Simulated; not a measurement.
# Structure: 1T-CdCl₂ 3 layers

1T-CdCl₂ 3 layers; a = 3.852 Å in the plane. This is the relaxed structure, by PBE with D3(BJ) dispersion.

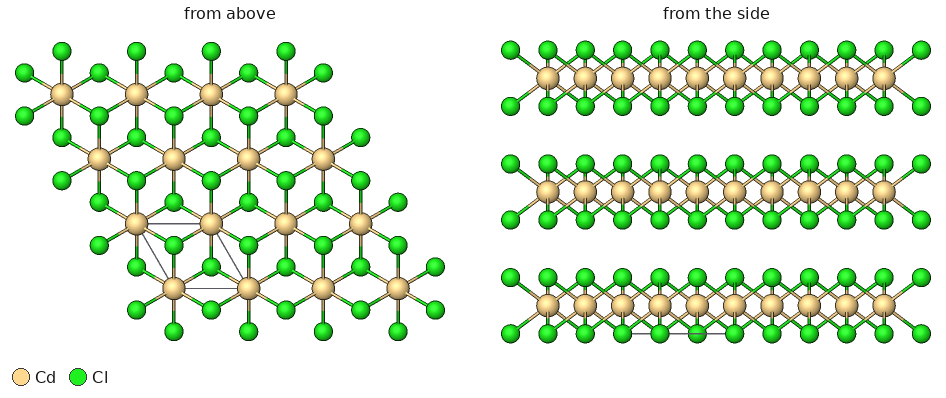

Three layers lie on one another. The gap between them, from the highest nuclei of one to the lowest of the next, measures 2.97 Å, and no bonds cross it. The closest atoms on its two sides are 3.71 Å apart. Around each Cd lie six Cl, at the corners of an octahedron, 2.65–2.66 Å away. Seen from above, the upper and lower neighbours of Cd show at different places, turned by about 60°, which tells the octahedron from a prism.

The run (cell relaxation, PBE-D3(BJ), CdCl2, 9 atoms, k-mesh 12×12×1, cutoff 420 eV) took 5.4 min on 4 threads of Intel Xeon at 2.50GHz (Skylake/Cascade Lake), shared host.
